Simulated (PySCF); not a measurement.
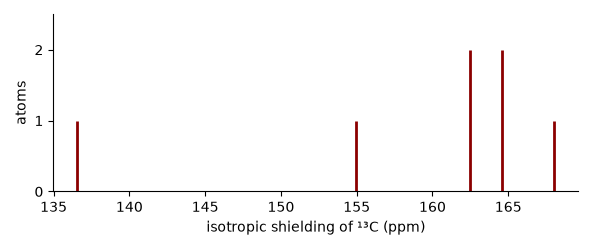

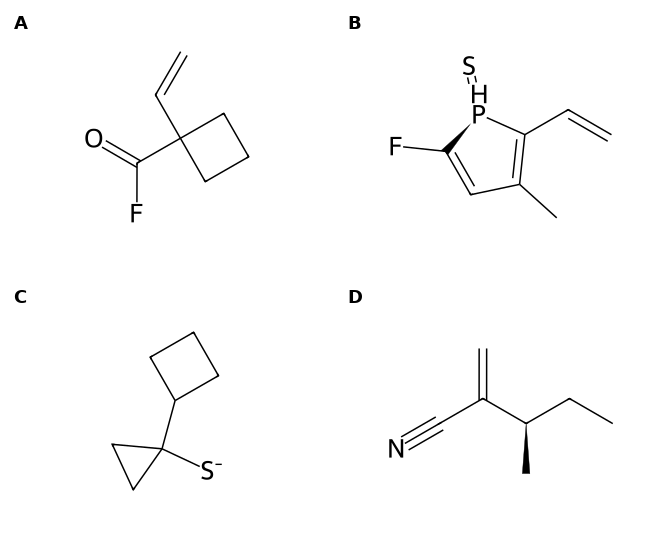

The sticks are computed shieldings of one of the molecules, for one fixed geometry (GFN2-xTB) with near-equal lines merged to their mean. Low shielding means a high chemical shift. Method: GIAO PBE0/pcSseg-1 NMR shielding, non-relativistic, gas phase (PySCF 2.14.0).

### Match the spectrum to a structure.

C, `[S-]C1(C2CCC2)CC1`. Its 7 C atoms give lines at 136.5, 155.0, 162.4 (2 atoms), 164.6 (2 atoms), 168.0 ppm.

Timing: 4 timed runs behind this (PBE0/pcSseg-1 NMR shielding; inputs of 18 to 19 atoms) took 29 to 50 s of wall time each, on one thread of Intel Xeon Platinum 8488C. The hosts were shared with other jobs.
